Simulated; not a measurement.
# C2H6AlFSi: two torsions

Aim: map the energy of C₂H₆AlFSi, SMILES FC=[C]([AlH2])[SiH3] over two coordinates, and find its wells, ridges and stiffness.

Program: an electronic-structure code. Level of theory: RHF/def2-SVP. These are calculated values, not measurements.

## (1) The starting structure

SMILES `FC=[C]([AlH2])[SiH3]`, 11 atoms, charge 0, spin multiplicity 1.

Atoms are counted from 1 here; the program's logs count them from 0.

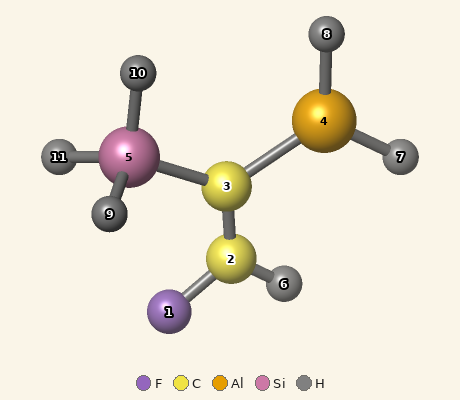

The starting geometry (fluorine purple, carbon yellow, aluminium amber, silicon pink, hydrogen grey); atoms are numbered from 1 in the order of the file.

Coordinates:

```
F     1.1447    0.3497    2.1907
C     0.1323   -0.2527    1.5299
C    -0.0742   -0.1072    0.2042
Al   -1.5959   -1.0834   -0.5215
Si    1.0939    0.9868   -0.7928
H    -0.4685   -0.8575    2.2370
H    -2.4658   -1.9563    0.5031
H    -1.9403   -1.0024   -2.0793
H     2.4977    0.4423   -0.7755
H     0.6198    1.0307   -2.2194
H     1.1215    2.3930   -0.2559
```

This geometry comes from a loose relaxation at PBE in a small basis, which is not shown.

## (2) Relaxing the molecule

input.yaml

```yaml
crystal:
  periodic: [false, false, false]
  atoms:
    - { symbol: F, position_ang: [1.144728, 0.349698, 2.190727] }
    - { symbol: C, position_ang: [0.132288, -0.252667, 1.529875] }
    - { symbol: C, position_ang: [-0.074159, -0.107168, 0.204173] }
    - { symbol: Al, position_ang: [-1.595928, -1.083436, -0.521528] }
    - { symbol: Si, position_ang: [1.093942, 0.986767, -0.792834] }
    - { symbol: H, position_ang: [-0.468496, -0.857512, 2.237049] }
    - { symbol: H, position_ang: [-2.465777, -1.956335, 0.503114] }
    - { symbol: H, position_ang: [-1.940327, -1.002418, -2.079293] }
    - { symbol: H, position_ang: [2.49775, 0.44233, -0.775459] }
    - { symbol: H, position_ang: [0.619812, 1.03067, -2.219412] }
    - { symbol: H, position_ang: [1.121466, 2.392972, -0.255912] }
basis:
  gaussian: { orbitals: def2-SVP }
hamiltonian:
  xc: hf
output:
  forces: true
relax:
  f_tol: 0.003
  max_steps: 120
```

Command:

```
> dft run input.yaml --threads 1 --pin off --max-ram 2560MiB --backend cpu --events-out ev --progress --plain --runs-dir out
```

The log of the run:

```text
Warning: RAYON_NUM_THREADS=1 ignored (pool sized by the plan → 1); use --threads N
The last accepted step is kept in <dir> (removed where the run ends without a failure and the disk answers)
Engine: dft, x86_64-unknown-linux-gnu
Functional definition: HF
  exchange = exact_x
  correlation = 0
1151 factors; integrals over basis functions are off by at most 3.4e-4 eV
mean field evaluation 1: about -19294.9159 eV, gradient 2.9e1 eV
mean field evaluation 2: about -19294.9948 eV, gradient 2.9e1 eV
mean field evaluation 4: about -19297.5769 eV, gradient 3.7e0 eV
mean field evaluation 8: about -19297.6352 eV, gradient 3.8e-4 eV
mean field -19297.63518034 eV, -709.1750124704 hartree, gradient 1.3e-5 eV, S^2 0.000000; 0 other end points of the search recorded, 0 dependent functions left out
the calculation of the forces begins
reference -19297.63518034 eV, -709.1750124704 hartree; 27, 27 occupied and 81, 81 virtual orbitals, 1151 factors
relax step   1: F+E_penalty+E_count = -19297.63518034 eV  Δ(F+E_penalty+E_count) = +0.000e0 eV  max|allowed force component| = 1.537e0 eV/Å  Δτ_max = 0.0000 Å  (35 SCF iters, accepted)
these checks for a lower state are left out or cut short: starts, cluster_reference, orbital_swaps, neighbouring_geometries, increment
1151 factors; integrals over basis functions are off by at most 3.4e-4 eV
mean field evaluation 16: about -19297.7027 eV, gradient 3.1e-3 eV
mean field -19297.70274440 eV, -709.1774954041 hartree, gradient 4.8e-5 eV, S^2 0.000000; 0 other end points of the search recorded, 0 dependent functions left out
the calculation of the forces begins
reference -19297.70274440 eV, -709.1774954041 hartree; 27, 27 occupied and 81, 81 virtual orbitals, 1151 factors
relax step   2: F+E_penalty+E_count = -19297.70274440 eV  Δ(F+E_penalty+E_count) = -6.756e-2 eV  max|allowed force component| = 3.331e-1 eV/Å  Δτ_max = 0.0395 Å  (34 SCF iters, accepted)
these checks for a lower state are left out or cut short: starts, cluster_reference, orbital_swaps, neighbouring_geometries, increment
1151 factors; integrals over basis functions are off by at most 3.4e-4 eV
mean field -19297.70574453 eV, -709.1776056566 hartree, gradient 4.6e-5 eV, S^2 0.000000; 0 other end points of the search recorded, 0 dependent functions left out
the calculation of the forces begins
reference -19297.70574453 eV, -709.1776056566 hartree; 27, 27 occupied and 81, 81 virtual orbitals, 1151 factors
relax step   3: F+E_penalty+E_count = -19297.70574453 eV  Δ(F+E_penalty+E_count) = -3.000e-3 eV  max|allowed force component| = 1.231e-1 eV/Å  Δτ_max = 0.0158 Å  (35 SCF iters, accepted)
these checks for a lower state are left out or cut short: starts, cluster_reference, orbital_swaps, neighbouring_geometries, increment
1151 factors; integrals over basis functions are off by at most 3.4e-4 eV
mean field -19297.70581240 eV, -709.1776081509 hartree, gradient 1.4e-5 eV, S^2 0.000000; 0 other end points of the search recorded, 0 dependent functions left out
the calculation of the forces begins
reference -19297.70581240 eV, -709.1776081509 hartree; 27, 27 occupied and 81, 81 virtual orbitals, 1151 factors
relax step   4: F+E_penalty+E_count = -19297.70581240 eV  Δ(F+E_penalty+E_count) = -6.787e-5 eV  max|allowed force component| = 1.075e-1 eV/Å  Δτ_max = 0.0042 Å  (28 SCF iters, accepted)
these checks for a lower state are left out or cut short: starts, cluster_reference, orbital_swaps, neighbouring_geometries, increment
1151 factors; integrals over basis functions are off by at most 3.4e-4 eV
mean field evaluation 32: about -19297.6053 eV, gradient 1.5e0 eV
mean field -19297.70353156 eV, -709.1775243317 hartree, gradient 4.6e-5 eV, S^2 0.000000; 0 other end points of the search recorded, 0 dependent functions left out
the calculation of the forces begins
reference -19297.70353156 eV, -709.1775243317 hartree; 27, 27 occupied and 81, 81 virtual orbitals, 1151 factors
relax step   5: F+E_penalty+E_count = -19297.70353156 eV  Δ(F+E_penalty+E_count) = +2.281e-3 eV  max|allowed force component| = 2.582e-1 eV/Å  Δτ_max = 0.0175 Å  (35 SCF iters, rejected (line search))
these checks for a lower state are left out or cut short: starts, cluster_reference, orbital_swaps, neighbouring_geometries, increment
1151 factors; integrals over basis functions are off by at most 3.4e-4 eV
mean field -19297.70636215 eV, -709.1776283538 hartree, gradient 2.5e-5 eV, S^2 0.000000; 0 other end points of the search recorded, 0 dependent functions left out
the calculation of the forces begins
reference -19297.70636215 eV, -709.1776283538 hartree; 27, 27 occupied and 81, 81 virtual orbitals, 1151 factors
relax step   6: F+E_penalty+E_count = -19297.70636215 eV  Δ(F+E_penalty+E_count) = -5.497e-4 eV  max|allowed force component| = 6.395e-3 eV/Å  Δτ_max = 0.0054 Å  (26 SCF iters, accepted)
these checks for a lower state are left out or cut short: starts, cluster_reference, orbital_swaps, neighbouring_geometries, increment
1151 factors; integrals over basis functions are off by at most 3.4e-4 eV
mean field -19297.70638327 eV, -709.1776291298 hartree, gradient 2.3e-5 eV, S^2 0.000000; 0 other end points of the search recorded, 0 dependent functions left out
the calculation of the forces begins
reference -19297.70638327 eV, -709.1776291298 hartree; 27, 27 occupied and 81, 81 virtual orbitals, 1151 factors
relax step   7: F+E_penalty+E_count = -19297.70638327 eV  Δ(F+E_penalty+E_count) = -2.112e-5 eV  max|allowed force component| = 2.123e-3 eV/Å  Δτ_max = 0.0070 Å  (25 SCF iters, accepted)
these checks for a lower state are left out or cut short: starts, cluster_reference, orbital_swaps, neighbouring_geometries, increment
1151 factors; integrals over basis functions are off by at most 3.4e-4 eV
mean field -19297.70641938 eV, -709.1776304571 hartree, gradient 1.5e-5 eV, S^2 0.000000; 0 other end points of the search recorded, 0 dependent functions left out
the calculation of the forces begins
reference -19297.70641938 eV, -709.1776304571 hartree; 27, 27 occupied and 81, 81 virtual orbitals, 1151 factors
relax step   8: F+E_penalty+E_count = -19297.70641938 eV  Δ(F+E_penalty+E_count) = -3.612e-5 eV  max|allowed force component| = 1.069e-2 eV/Å  Δτ_max = 0.0260 Å  (27 SCF iters, accepted)
these checks for a lower state are left out or cut short: starts, cluster_reference, orbital_swaps, neighbouring_geometries, increment
1151 factors; integrals over basis functions are off by at most 3.4e-4 eV
mean field -19297.70642446 eV, -709.1776306437 hartree, gradient 1.7e-5 eV, S^2 0.000000; 0 other end points of the search recorded, 0 dependent functions left out
the calculation of the forces begins
reference -19297.70642446 eV, -709.1776306437 hartree; 27, 27 occupied and 81, 81 virtual orbitals, 1151 factors
relax step   9: F+E_penalty+E_count = -19297.70642446 eV  Δ(F+E_penalty+E_count) = -5.078e-6 eV  max|allowed force component| = 6.898e-3 eV/Å  Δτ_max = 0.0058 Å  (26 SCF iters, accepted)
these checks for a lower state are left out or cut short: starts, cluster_reference, orbital_swaps, neighbouring_geometries, increment
1151 factors; integrals over basis functions are off by at most 3.4e-4 eV
mean field evaluation 64: about -19297.7064 eV, gradient 1.1e-1 eV
mean field -19297.70643012 eV, -709.1776308517 hartree, gradient 1.4e-5 eV, S^2 0.000000; 0 other end points of the search recorded, 0 dependent functions left out
the calculation of the forces begins
reference -19297.70643012 eV, -709.1776308517 hartree; 27, 27 occupied and 81, 81 virtual orbitals, 1151 factors
relax step  10: F+E_penalty+E_count = -19297.70643012 eV  Δ(F+E_penalty+E_count) = -5.660e-6 eV  max|allowed force component| = 1.852e-3 eV/Å  Δτ_max = 0.0041 Å  (26 SCF iters, accepted)
1151 factors; integrals over basis functions are off by at most 3.4e-4 eV
mean field -19297.70643012 eV, -709.1776308517 hartree, gradient 1.4e-5 eV, S^2 0.000000; 1 other end points of the search recorded, 0 dependent functions left out
the calculation of the forces begins
reference -19297.70643012 eV, -709.1776308517 hartree; 27, 27 occupied and 81, 81 virtual orbitals, 1151 factors
Total energy: -19297.70643012 eV, -709.1776308517 hartree
Atom 0 at     1.134053     0.326179     2.154372 Å, force    -0.000124     0.000150    -0.000639 eV/Å
Atom 1 at     0.139031    -0.258453     1.507890 Å, force     0.000164     0.000806    -0.000304 eV/Å
Atom 2 at    -0.070568    -0.109434     0.206572 Å, force    -0.000836    -0.000803     0.001451 eV/Å
Atom 3 at    -1.604817    -1.077049    -0.511994 Å, force     0.000050    -0.000183    -0.000354 eV/Å
Atom 4 at     1.103355     0.990042    -0.781937 Å, force     0.001852     0.000813    -0.000979 eV/Å
Atom 5 at    -0.447538    -0.853618     2.199531 Å, force     0.000029    -0.000295     0.000567 eV/Å
Atom 6 at    -2.461727    -1.942125     0.497558 Å, force     0.000125    -0.000296    -0.000120 eV/Å
Atom 7 at    -1.974956    -0.998772    -2.042753 Å, force    -0.000100     0.000563    -0.000276 eV/Å
Atom 8 at     2.494350     0.480294    -0.728856 Å, force    -0.000778     0.000053     0.000096 eV/Å
Atom 9 at     0.666707     1.000774    -2.199089 Å, force    -0.000180    -0.000127     0.000870 eV/Å
Atom 10 at     1.087408     2.385063    -0.280795 Å, force    -0.000203    -0.000681    -0.000314 eV/Å
Dipole moment:    -0.206717    -0.167690     0.064290 e Å
```

Wall time 25 s (1 thread of Intel Xeon Platinum 8375C at 2.90GHz (Ice Lake), shared host); peak memory 0.23 GiB.

Relaxation path: (the energy doesn't fall at every step)

```csv
step,energy from step 1 (eV),largest force component (eV/Å)
1,0.0000,1.5366
2,-0.0676,0.3331
3,-0.0706,0.1231
4,-0.0706,0.1075
5,-0.0684,0.2582
6,-0.0712,0.0064
7,-0.0712,0.0021
8,-0.0712,0.0107
9,-0.0712,0.0069
10,-0.0712,0.0019
```

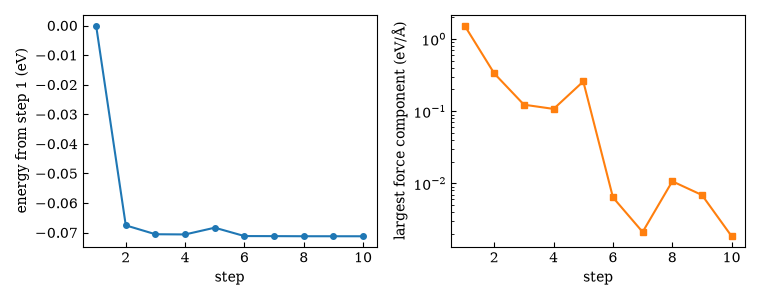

Energy and force, step by step.

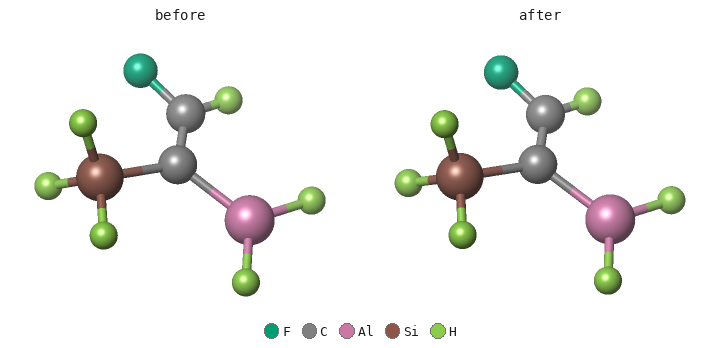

Before and after, at one scale.

Close pairs (by a distance rule), those that changed most:

```csv
bond,before (Å),after (Å),change (Å)
F1–C2,1.351,1.323,-0.028
Si5–H9,1.506,1.482,-0.023
Si5–H11,1.505,1.482,-0.023
C2–C3,1.350,1.326,-0.023
C2–H6,1.108,1.085,-0.023
Si5–H10,1.504,1.483,-0.021
Al4–H7,1.603,1.582,-0.021
Al4–H8,1.597,1.577,-0.021
```

## (3) Setting up the map

First coordinate, dihedral Si5–C3–Al4–H7: 18 values from −180 to 160 °, periodic. Second coordinate, dihedral F1–C2–C3–Si5: 18 values from −180 to 160 °, periodic.

Nothing else is relaxed (all other coordinates rigid). Energies count from the relaxed molecule at the same level. Points are written as (first, second).

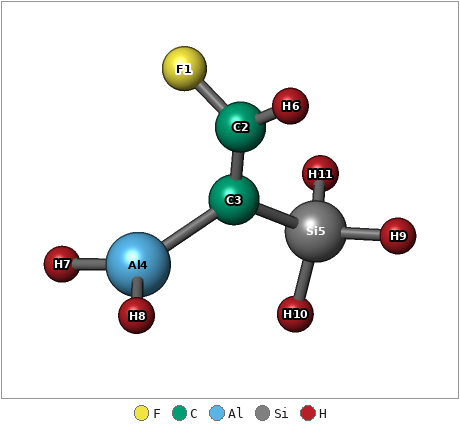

The geometry at (−80°, 120°).

Below, 3 of the grid's runs; all are launched alike.

[end of part 1 of 2]
